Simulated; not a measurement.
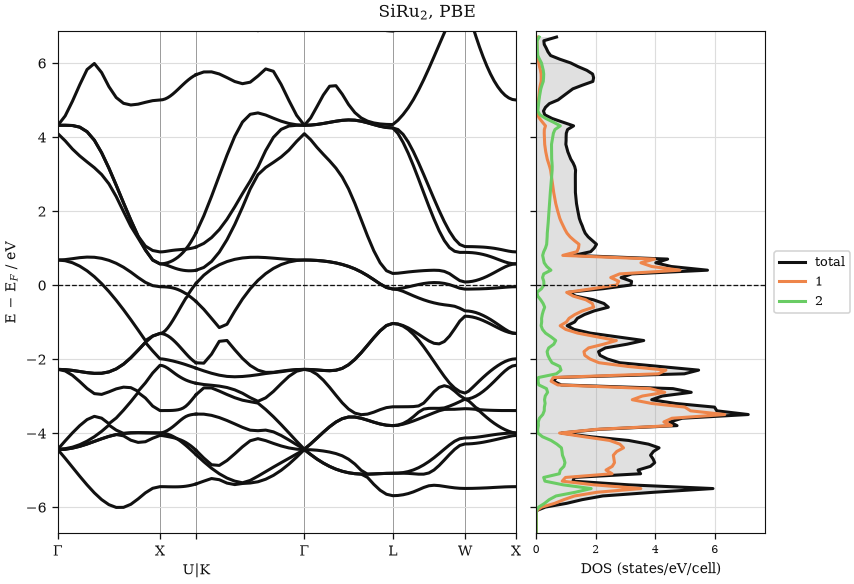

Band structure and density of states. Energies are counted from the Fermi level. The partial curves are projected on Löwdin-orthogonalised atomic shells.

The material is SiRu2, space group F-43m, 3 atoms in the cell.

Level of theory: DFT PBE, scalar-relativistic, plane waves, PAW, no spin polarisation, 14×14×14 k mesh, 420 eV cutoff, Gaussian smearing of 0.1 eV.

Assign each number in the legend. The candidates: Ru 4d, Si 3p.

1 is Ru 4d; 2 is Si 3p.

Does this material conduct, going by its bands?

A metal: 2 bands cross the Fermi level along this path.

The structure is an invented one, so it need not be a known or stable phase.

The PBE single point behind this (3 atoms in its input) needed 41 s on one thread of Intel Xeon Platinum 8488C (Sapphire Rapids), with a peak memory of 0.48 GiB. The host was shared with other jobs. The program was a development build.
